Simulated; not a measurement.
# The potential across Ni(211)

A slab of Ni(211) between vacuum on both sides (LDA, 24 × 10 k-points in the plane). The curve is the electrostatic potential energy of an electron, averaged over planes parallel to the surface; zero is the Fermi level.

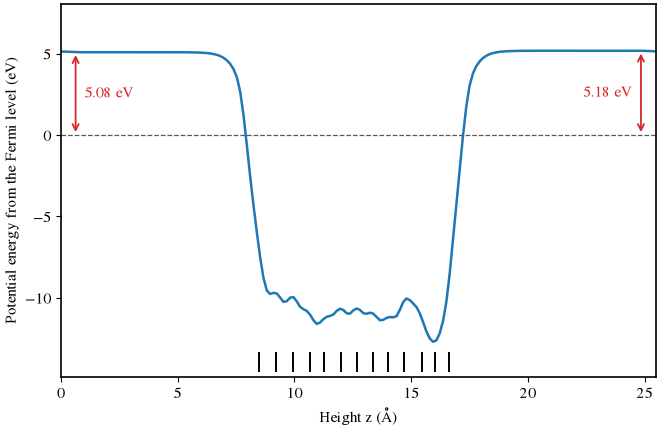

Away from the slab the potential is flat, and its height above the Fermi level is the work function: 5.18 eV on the upper face and 5.08 eV on the lower one. The difference of 0.10 eV is the step that the slab's dipole makes between its two sides. The ticks at the foot mark the 13 atomic layers, 8.1 Å from the first to the last. Near the lower face the layers keep the bulk's spacing, near the upper one they are relaxed. Near the atoms the curve depends on how their cores are smoothed; only its flat parts count here.

Unless a measurement is named, the values are calculated.

Cost of the run (SCF and DOS, LDA, spin-polarised, Ni, 13 atoms, k-mesh 24×10×1, cutoff 420 eV): 17 min of wall time on 4 threads of Arm Neoverse V2, shared host.
